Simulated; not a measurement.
# Residual resistivity of an alloy: W(100) with 4 layers of random W-Al, 2x2, part 2 of 2

Wanted: resistance against the alloy's length, first W(100) with 4 layers of random W-Al, 2x2.

unnamed code; plane-wave DFT, PBE, PAW files; ballistic transport by layer matching (Landauer), zero bias; PAW set soft_1.

So far. Step 2 (With 4 alloy layers): Over the solved energies the transmission per spin lies between 1.01 and 1.10, out of 5.11 channels of the lead on average (up to 5.66). The log calls the step of a lead's potential too much.

### 3. With 8 alloy layers

System of this step: W(100) with 8 layers of random W-Al, 2x2. The cell holds 72 atoms: 48 W and 24 Al. Cell: a = 6.330 Å, b = 6.330 Å, c = 28.483 Å, α = 90.0°, β = 90.0°, γ = 90.0°. It derives from W. Regions: lead, 40 atoms (40 W); scattering region, 32 atoms (8 W and 24 Al). The structure is stacked along c, and the current runs across the ab planes.

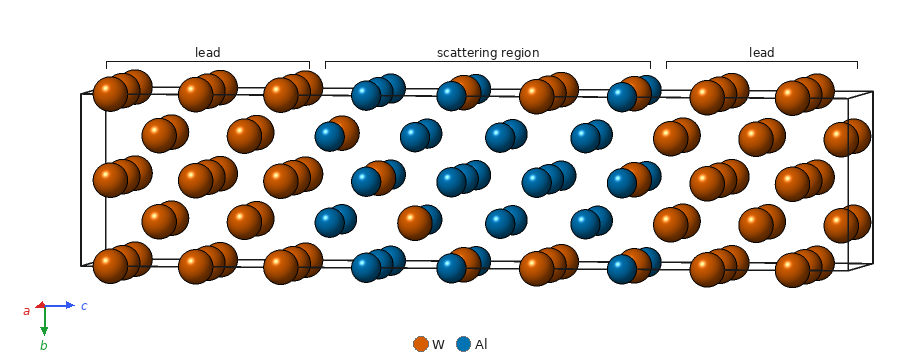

The cell of this step (tungsten orange, aluminium blue). Some periodic images of atoms are drawn too.

The input, input.yaml:

```yaml
crystal:
  lattice:
    - [6.3296, 0.0, 0.0]
    - [0.0, 6.3296, 0.0]
    - [0.0, 0.0, 28.4832]
  atoms:
    - { symbol: W, position: [0.0, 0.0, 0.0277777778] }
    - { symbol: W, position: [0.0, 0.5, 0.0277777778] }
    - { symbol: W, position: [0.5, 0.0, 0.0277777778] }
    - { symbol: W, position: [0.5, 0.5, 0.0277777778] }
    - { symbol: W, position: [0.25, 0.25, 0.0833333333] }
    - { symbol: W, position: [0.25, 0.75, 0.0833333333] }
    - { symbol: W, position: [0.75, 0.25, 0.0833333333] }
    - { symbol: W, position: [0.75, 0.75, 0.0833333333] }
    - { symbol: W, position: [0.0, 0.0, 0.1388888889] }
    - { symbol: W, position: [0.0, 0.5, 0.1388888889] }
    - { symbol: W, position: [0.5, 0.0, 0.1388888889] }
    - { symbol: W, position: [0.5, 0.5, 0.1388888889] }
    - { symbol: W, position: [0.25, 0.25, 0.1944444444] }
    - { symbol: W, position: [0.25, 0.75, 0.1944444444] }
    - { symbol: W, position: [0.75, 0.25, 0.1944444444] }
    - { symbol: W, position: [0.75, 0.75, 0.1944444444] }
    - { symbol: W, position: [0.0, 0.0, 0.25] }
    - { symbol: W, position: [0.0, 0.5, 0.25] }
    - { symbol: W, position: [0.5, 0.0, 0.25] }
    - { symbol: W, position: [0.5, 0.5, 0.25] }
    - { symbol: W, position: [0.25, 0.25, 0.3055555556] }
    - { symbol: Al, position: [0.25, 0.75, 0.3055555556] }
    - { symbol: Al, position: [0.75, 0.25, 0.3055555556] }
    - { symbol: Al, position: [0.75, 0.75, 0.3055555556] }
    - { symbol: Al, position: [0.0, 0.0, 0.3611111111] }
    - { symbol: Al, position: [0.0, 0.5, 0.3611111111] }
    - { symbol: Al, position: [0.5, 0.0, 0.3611111111] }
    - { symbol: W, position: [0.5, 0.5, 0.3611111111] }
    - { symbol: Al, position: [0.25, 0.25, 0.4166666667] }
    - { symbol: Al, position: [0.25, 0.75, 0.4166666667] }
    - { symbol: Al, position: [0.75, 0.25, 0.4166666667] }
    - { symbol: W, position: [0.75, 0.75, 0.4166666667] }
    - { symbol: Al, position: [0.0, 0.0, 0.4722222222] }
    - { symbol: Al, position: [0.0, 0.5, 0.4722222222] }
    - { symbol: W, position: [0.5, 0.0, 0.4722222222] }
    - { symbol: Al, position: [0.5, 0.5, 0.4722222222] }
    - { symbol: Al, position: [0.25, 0.25, 0.5277777778] }
    - { symbol: Al, position: [0.25, 0.75, 0.5277777778] }
    - { symbol: Al, position: [0.75, 0.25, 0.5277777778] }
    - { symbol: Al, position: [0.75, 0.75, 0.5277777778] }
    - { symbol: W, position: [0.0, 0.0, 0.5833333333] }
    - { symbol: Al, position: [0.0, 0.5, 0.5833333333] }
    - { symbol: W, position: [0.5, 0.0, 0.5833333333] }
    - { symbol: Al, position: [0.5, 0.5, 0.5833333333] }
    - { symbol: Al, position: [0.25, 0.25, 0.6388888889] }
    - { symbol: Al, position: [0.25, 0.75, 0.6388888889] }
    - { symbol: Al, position: [0.75, 0.25, 0.6388888889] }
    - { symbol: Al, position: [0.75, 0.75, 0.6388888889] }
    - { symbol: Al, position: [0.0, 0.0, 0.6944444444] }
    - { symbol: Al, position: [0.0, 0.5, 0.6944444444] }
    - { symbol: W, position: [0.5, 0.0, 0.6944444444] }
    - { symbol: W, position: [0.5, 0.5, 0.6944444444] }
    - { symbol: W, position: [0.25, 0.25, 0.75] }
    - { symbol: W, position: [0.25, 0.75, 0.75] }
    - { symbol: W, position: [0.75, 0.25, 0.75] }
    - { symbol: W, position: [0.75, 0.75, 0.75] }
    - { symbol: W, position: [0.0, 0.0, 0.8055555556] }
    - { symbol: W, position: [0.0, 0.5, 0.8055555556] }
    - { symbol: W, position: [0.5, 0.0, 0.8055555556] }
    - { symbol: W, position: [0.5, 0.5, 0.8055555556] }
    - { symbol: W, position: [0.25, 0.25, 0.8611111111] }
    - { symbol: W, position: [0.25, 0.75, 0.8611111111] }
    - { symbol: W, position: [0.75, 0.25, 0.8611111111] }
    - { symbol: W, position: [0.75, 0.75, 0.8611111111] }
    - { symbol: W, position: [0.0, 0.0, 0.9166666667] }
    - { symbol: W, position: [0.0, 0.5, 0.9166666667] }
    - { symbol: W, position: [0.5, 0.0, 0.9166666667] }
    - { symbol: W, position: [0.5, 0.5, 0.9166666667] }
    - { symbol: W, position: [0.25, 0.25, 0.9722222222] }
    - { symbol: W, position: [0.25, 0.75, 0.9722222222] }
    - { symbol: W, position: [0.75, 0.25, 0.9722222222] }
    - { symbol: W, position: [0.75, 0.75, 0.9722222222] }
kpoints:
  mp_grid: { grid: [4, 4, 1] }
hamiltonian:
  xc: pbe
  pseudopotentials: { kind: paw, paw: { folder: soft_1 } }
scf:
  occupations: { method: fermi_dirac, width: 0.1 }
output:
  transmission: { leads: [[0, 4]], kmesh: [8, 8], e_range: [-0.05, 0.05], de: 0.05 }
  write_potential: true
  write_density: true
  volumetric_format: npy
```

Run with:

```bash
$ dft run input.yaml --threads 4 --pin off --max-ram 15360MiB --backend cpu --events-out ev --progress --plain --runs-dir out
```

Numbers of over 12 decimals in the logs are rounded to 6 here.

Output:

```text
[...]
Crystal: 72 atoms, lattice volume = 1141.146 Å³
Basis set: ecut = 420 eV, 22299 PW (Γ)
Bands: 447, of which v1, the nominal top of the filled ones, is band 372 counted from 1 (371 counted from 0)
Symmetry: 1 space group operations
[...]
k-points: 10 of 16 (time reversal used)
[...]
SCF iter   1: F=—  HF=-511433.937474 eV  |F-HF|=—  |Δ(HF+E_count)|=         —  Δρ=5.58e-2  dr2=8.80e1  ethr=3.10e-3  ⟨swp⟩=6.3  Hψ=19081  notcnv=0
[...]
SCF iter   9: F=-511421.894225 eV  HF=-511421.894225 eV  |F-HF|=1.01e-8  |Δ(HF+E_count)|=   2.37e-8  Δρ=5.34e-7  dr2=1.13e-8  ethr=1.34e-11  ⟨swp⟩=7.3  Hψ=11700  notcnv=0
SCF 1 converged in 9 iterations: F = -511421.894225 eV  dr2 = 1.13e-8
[...]
transmission: 123 of 1224 steps passed
transmission: 249 of 1224 steps passed
[...]
transmission: 1224 of 1224 steps passed
SCF converged after 9 iterations
Free energy (F): -511421.894225 eV
[...]
Internal energy: -511420.723374 eV  (E = F + TS)
E sigma→0 (E₀):  -511421.308800 eV
Entropy (-TS):   -1.170851 eV (-16.262 meV/atom)
Fermi energy:    17.643608 eV
[...]
--- Band table (eV; the first three rows and the last of 10) ---
  k-point 0: bands = [... 368 lower, 17.5496, 17.5625, 17.5746, 17.6750, 17.7066, 17.8235, 17.8372, 17.8980, ... 71 higher]
  k-point 1: bands = [... 368 lower, 17.5344, 17.5496, 17.5989, 17.6374, 17.7074, 17.7504, 17.7876, 17.8293, ... 71 higher]
  k-point 2: bands = [... 368 lower, 17.5483, 17.6240, 17.6652, 17.7787, 17.8080, 17.8470, 17.8875, 17.8970, ... 71 higher]
  k-point 9: bands = [... 368 lower, 17.1756, 17.2768, 17.3295, 17.4665, 17.5527, 17.6184, 17.7645, 17.7997, ... 71 higher]
--- Transmission ---
  basis      : 349 plane waves across, 36 finite elements along
  points     : 34, standing for a mesh of 8 x 8
[...]
channels       : 5.031250e0 a spin
[...]
slowest decay  : 0.0394 /Å at (0.5000, 0.5000)
  junction   : crystal 0 to crystal 0, 0.70 to 27.60 Å
    transmission   : 8.673256e-1 a spin
[...]
```

Wall time 18 min (4 threads of Arm Neoverse V2, shared host); peak memory 9.5 GiB.

This step gave:

* free energy: -511421.8942 eV
* energy at zero smearing: -511421.3088 eV
* Fermi energy: 17.64 eV
* transmission per spin nearest the Fermi level: 0.8673
* step of the lead's potential: 15.8 meV

Per spin. The transmission, zone mean by energy, zero at the Fermi level:

```csv
energy (eV),"transmission, zone mean"
-0.0500,0.842
0.0000,0.867
0.0500,0.832
```

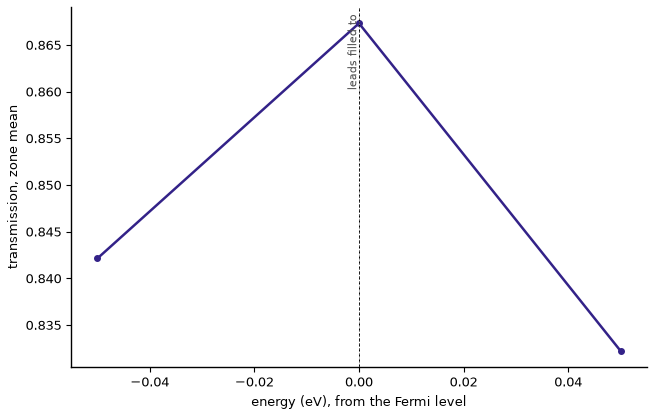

Transmission, zone mean against energy.

Over the solved energies the transmission per spin lies between 0.832 and 0.867, out of 5.11 channels of the lead on average (up to 5.66).

### 4. With 12 alloy layers

System of this step: W(100) with 12 layers of random W-Al, 2x2. The cell holds 88 atoms: 52 W and 36 Al. Cell: a = 6.330 Å, b = 6.330 Å, c = 34.813 Å, α = 90.0°, β = 90.0°, γ = 90.0°. It derives from W. Regions: lead, 40 atoms (40 W); scattering region, 48 atoms (36 Al and 12 W). The structure is stacked along c, and the current runs across the ab planes.

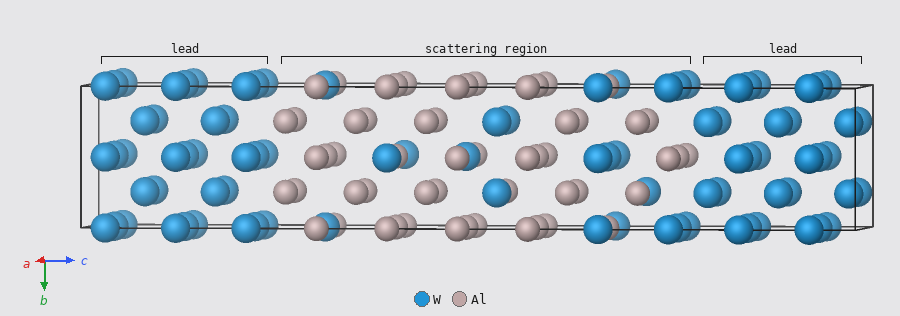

The cell of this step (tungsten blue, aluminium light grey). Some periodic images of atoms are drawn too.

The input, input.yaml:

```yaml
crystal:
  lattice:
    - [6.3296, 0.0, 0.0]
    - [0.0, 6.3296, 0.0]
    - [0.0, 0.0, 34.8128]
  atoms:
    - { symbol: W, position: [0.0, 0.0, 0.0227272727] }
    - { symbol: W, position: [0.0, 0.5, 0.0227272727] }
    - { symbol: W, position: [0.5, 0.0, 0.0227272727] }
    - { symbol: W, position: [0.5, 0.5, 0.0227272727] }
    - { symbol: W, position: [0.25, 0.25, 0.0681818182] }
    - { symbol: W, position: [0.25, 0.75, 0.0681818182] }
    - { symbol: W, position: [0.75, 0.25, 0.0681818182] }
    - { symbol: W, position: [0.75, 0.75, 0.0681818182] }
    - { symbol: W, position: [0.0, 0.0, 0.1136363636] }
    - { symbol: W, position: [0.0, 0.5, 0.1136363636] }
    - { symbol: W, position: [0.5, 0.0, 0.1136363636] }
    - { symbol: W, position: [0.5, 0.5, 0.1136363636] }
    - { symbol: W, position: [0.25, 0.25, 0.1590909091] }
    - { symbol: W, position: [0.25, 0.75, 0.1590909091] }
    - { symbol: W, position: [0.75, 0.25, 0.1590909091] }
    - { symbol: W, position: [0.75, 0.75, 0.1590909091] }
    - { symbol: W, position: [0.0, 0.0, 0.2045454545] }
    - { symbol: W, position: [0.0, 0.5, 0.2045454545] }
    - { symbol: W, position: [0.5, 0.0, 0.2045454545] }
    - { symbol: W, position: [0.5, 0.5, 0.2045454545] }
    - { symbol: Al, position: [0.25, 0.25, 0.25] }
    - { symbol: Al, position: [0.25, 0.75, 0.25] }
    - { symbol: Al, position: [0.75, 0.25, 0.25] }
    - { symbol: Al, position: [0.75, 0.75, 0.25] }
    - { symbol: Al, position: [0.0, 0.0, 0.2954545455] }
    - { symbol: Al, position: [0.0, 0.5, 0.2954545455] }
    - { symbol: W, position: [0.5, 0.0, 0.2954545455] }
    - { symbol: Al, position: [0.5, 0.5, 0.2954545455] }
    - { symbol: Al, position: [0.25, 0.25, 0.3409090909] }
    - { symbol: Al, position: [0.25, 0.75, 0.3409090909] }
    - { symbol: Al, position: [0.75, 0.25, 0.3409090909] }
    - { symbol: Al, position: [0.75, 0.75, 0.3409090909] }
    - { symbol: Al, position: [0.0, 0.0, 0.3863636364] }
    - { symbol: W, position: [0.0, 0.5, 0.3863636364] }
    - { symbol: Al, position: [0.5, 0.0, 0.3863636364] }
    - { symbol: Al, position: [0.5, 0.5, 0.3863636364] }
    - { symbol: Al, position: [0.25, 0.25, 0.4318181818] }
    - { symbol: Al, position: [0.25, 0.75, 0.4318181818] }
    - { symbol: Al, position: [0.75, 0.25, 0.4318181818] }
    - { symbol: Al, position: [0.75, 0.75, 0.4318181818] }
    - { symbol: Al, position: [0.0, 0.0, 0.4772727273] }
    - { symbol: Al, position: [0.0, 0.5, 0.4772727273] }
    - { symbol: Al, position: [0.5, 0.0, 0.4772727273] }
    - { symbol: W, position: [0.5, 0.5, 0.4772727273] }
    - { symbol: W, position: [0.25, 0.25, 0.5227272727] }
    - { symbol: Al, position: [0.25, 0.75, 0.5227272727] }
    - { symbol: W, position: [0.75, 0.25, 0.5227272727] }
    - { symbol: W, position: [0.75, 0.75, 0.5227272727] }
    - { symbol: Al, position: [0.0, 0.0, 0.5681818182] }
    - { symbol: Al, position: [0.0, 0.5, 0.5681818182] }
    - { symbol: Al, position: [0.5, 0.0, 0.5681818182] }
    - { symbol: Al, position: [0.5, 0.5, 0.5681818182] }
    - { symbol: Al, position: [0.25, 0.25, 0.6136363636] }
    - { symbol: Al, position: [0.25, 0.75, 0.6136363636] }
    - { symbol: Al, position: [0.75, 0.25, 0.6136363636] }
    - { symbol: Al, position: [0.75, 0.75, 0.6136363636] }
    - { symbol: W, position: [0.0, 0.0, 0.6590909091] }
    - { symbol: W, position: [0.0, 0.5, 0.6590909091] }
    - { symbol: Al, position: [0.5, 0.0, 0.6590909091] }
    - { symbol: W, position: [0.5, 0.5, 0.6590909091] }
    - { symbol: Al, position: [0.25, 0.25, 0.7045454545] }
    - { symbol: W, position: [0.25, 0.75, 0.7045454545] }
    - { symbol: Al, position: [0.75, 0.25, 0.7045454545] }
    - { symbol: Al, position: [0.75, 0.75, 0.7045454545] }
    - { symbol: W, position: [0.0, 0.0, 0.75] }
    - { symbol: Al, position: [0.0, 0.5, 0.75] }
    - { symbol: W, position: [0.5, 0.0, 0.75] }
    - { symbol: Al, position: [0.5, 0.5, 0.75] }
    - { symbol: W, position: [0.25, 0.25, 0.7954545455] }
    - { symbol: W, position: [0.25, 0.75, 0.7954545455] }
    - { symbol: W, position: [0.75, 0.25, 0.7954545455] }
    - { symbol: W, position: [0.75, 0.75, 0.7954545455] }
    - { symbol: W, position: [0.0, 0.0, 0.8409090909] }
    - { symbol: W, position: [0.0, 0.5, 0.8409090909] }
    - { symbol: W, position: [0.5, 0.0, 0.8409090909] }
    - { symbol: W, position: [0.5, 0.5, 0.8409090909] }
    - { symbol: W, position: [0.25, 0.25, 0.8863636364] }
    - { symbol: W, position: [0.25, 0.75, 0.8863636364] }
    - { symbol: W, position: [0.75, 0.25, 0.8863636364] }
    - { symbol: W, position: [0.75, 0.75, 0.8863636364] }
    - { symbol: W, position: [0.0, 0.0, 0.9318181818] }
    - { symbol: W, position: [0.0, 0.5, 0.9318181818] }
    - { symbol: W, position: [0.5, 0.0, 0.9318181818] }
    - { symbol: W, position: [0.5, 0.5, 0.9318181818] }
    - { symbol: W, position: [0.25, 0.25, 0.9772727273] }
    - { symbol: W, position: [0.25, 0.75, 0.9772727273] }
    - { symbol: W, position: [0.75, 0.25, 0.9772727273] }
    - { symbol: W, position: [0.75, 0.75, 0.9772727273] }
kpoints:
  mp_grid: { grid: [4, 4, 1] }
hamiltonian:
  xc: pbe
  pseudopotentials: { kind: paw, paw: { folder: soft_1 } }
scf:
  occupations: { method: fermi_dirac, width: 0.1 }
output:
  transmission: { leads: [[0, 4]], kmesh: [8, 8], e_range: [-0.05, 0.05], de: 0.05 }
  write_potential: true
  write_density: true
  volumetric_format: npy
```

Output:

```text
[...]
Crystal: 88 atoms, lattice volume = 1394.734 Å³
Basis set: ecut = 420 eV, 27305 PW (Γ)
Bands: 506, of which v1, the nominal top of the filled ones, is band 418 counted from 1 (417 counted from 0)
Symmetry: 1 space group operations
[...]
k-points: 10 of 16 (time reversal used)
[...]
SCF iter   1: F=—  HF=-559429.344627 eV  |F-HF|=—  |Δ(HF+E_count)|=         —  Δρ=5.46e-2  dr2=1.06e2  ethr=3.10e-3  ⟨swp⟩=6.7  Hψ=19735  notcnv=0
[...]
SCF iter  10: F=-559414.394597 eV  HF=-559414.394597 eV  |F-HF|=2.91e-9  |Δ(HF+E_count)|=   7.92e-9  Δρ=1.99e-7  dr2=3.25e-9  ethr=1.20e-11  ⟨swp⟩=2.0  Hψ=8798  notcnv=0
SCF 1 converged in 10 iterations: F = -559414.394597 eV  dr2 = 3.25e-9
[...]
transmission: 170 of 1666 steps passed
transmission: 334 of 1666 steps passed
[...]
transmission: 1666 of 1666 steps passed
SCF converged after 10 iterations
Free energy (F): -559414.394597 eV
[...]
Internal energy: -559412.870306 eV  (E = F + TS)
E sigma→0 (E₀):  -559413.632451 eV
Entropy (-TS):   -1.524291 eV (-17.321 meV/atom)
Fermi energy:    16.518824 eV
[...]
--- Band table (eV; the first three rows and the last of 10) ---
  k-point 0: bands = [... 414 lower, 16.4691, 16.4935, 16.5360, 16.5902, 16.6340, 16.6709, 16.7603, 16.7824, ... 84 higher]
  k-point 1: bands = [... 414 lower, 16.4787, 16.5477, 16.5546, 16.5710, 16.5865, 16.6203, 16.6377, 16.6642, ... 84 higher]
  k-point 2: bands = [... 414 lower, 16.4959, 16.5325, 16.5863, 16.6027, 16.6213, 16.6987, 16.7391, 16.7834, ... 84 higher]
  k-point 9: bands = [... 414 lower, 16.0926, 16.1727, 16.2209, 16.3155, 16.3380, 16.4730, 16.5021, 16.5779, ... 84 higher]
--- Transmission ---
  basis      : 349 plane waves across, 49 finite elements along
  points     : 34, standing for a mesh of 8 x 8
[...]
channels       : 5.031250e0 a spin
[...]
slowest decay  : 0.0399 /Å at (0.5000, 0.5000)
  junction   : crystal 0 to crystal 0, 0.70 to 33.93 Å
    transmission   : 6.158779e-1 a spin
[...]
```

It took 19 min on 4 threads; peak memory 11 GiB.

Numbers from this step:

```
free energy                                   : -559414.3946 eV
energy at zero smearing                       : -559413.6325 eV
Fermi energy                                  : 16.52 eV
transmission per spin nearest the Fermi level : 0.6159
step of the lead's potential                  : 14.6 meV
```

Per spin. Table of transmission, zone mean by energy, zero at the Fermi level:

```
energy (eV)  transmission, zone mean
    -0.0500                    0.566
     0.0000                    0.616
     0.0500                    0.559
```

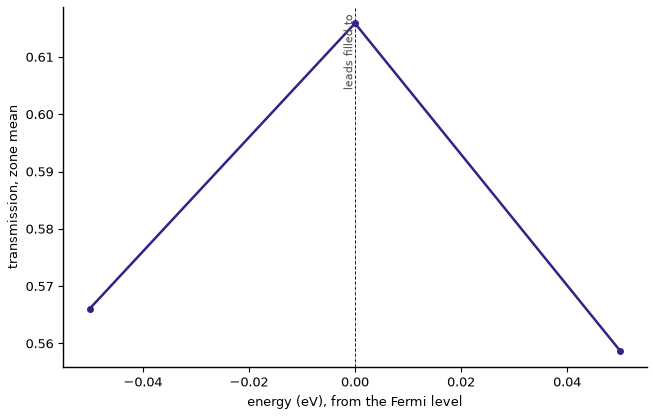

Transmission, zone mean against energy.

Over the solved energies the transmission per spin lies between 0.559 and 0.616, out of 5.14 channels of the lead on average (up to 5.66).

### 5. Resistance against length

This step: plane-wave DFT, PBE, PAW files; ballistic transport by layer matching (Landauer), zero bias; residual resistivity from the slope of the area resistance, atoms on the host's lattice; PAW set soft_1.

Numbers from this step:

* resistivity: 315.2 µΩ cm
* intercept: 1.647 fΩ m²
* scatter about the fit: 0.3855 fΩ m²

Resistance, by row:

| run | length (Å) | T | channels N | RA (fΩ m²) |
| --- | --- | --- | --- | --- |
| n4 | 6.33 | 1.05 | 5.115 | 3.915 |
| n8 | 12.66 | 0.8472 | 5.115 | 5.092 |
| n12 | 18.99 | 0.5802 | 5.135 | 7.905 |

Area resistance against length of the alloy:

```csv
length of the alloy (Å),area resistance (fΩ m²)
6.33,3.91
12.66,5.09
18.99,7.90
```

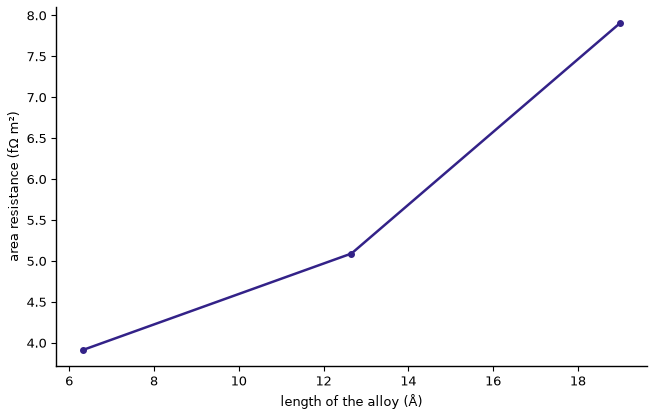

Area resistance against length of the alloy.

The area resistance goes from 3.9 to 7.9 fΩ m² between 6.3 and 19.0 Å, a slope of 315 µΩ cm.

By hand from the end points: (7.905 − 3.915) fΩ m² / (18.99 − 6.33) Å = 315 µΩ cm, since 1 fΩ m² per Å is 1000 µΩ cm.

### 6. Outcome

| Property | Result |
| --- | --- |
| resistivity from the slope | 315 µΩ cm |
| area resistance over 6.33 Å | 3.91 fΩ m² |
| area resistance over 12.7 Å | 5.09 fΩ m² |
| area resistance over 19.0 Å | 7.90 fΩ m² |

The slope gives 315 µΩ cm. The points scatter by 0.39 fΩ m² about the line, with one random draw a length in a 2x2 cell, so the slope is a rough value. Read with a model of isotropic scattering on a spherical Fermi surface and the lead's 0.99×10¹⁵ S/m², this slope means a mean free path near 2.4 Å (a rough figure, since the alloy's own channel count differs); over these lengths the model's slope is within 3 % of its bulk resistivity, though a free path of a few ångströms strains the picture. The atoms sit on the host's lattice, so scattering by size misfit is left out. With 75 % of Al, whose own structure is another, this is a hypothetical phase. Spin-orbit coupling is left out, which matters for W. A lead's potential steps by up to 28 meV from period to period, which the log calls too much, so longer leads could move the result.

[Logs are printed without paths, hosts, clocks, repeated set-up lines and the standing remarks that a program may print on its own settings, such as how far it seeks lower states.]

[Hosts, paths, dates, database ids (printed as entryN), source tags and the programs' standing remarks are cut or masked in the printed files.]
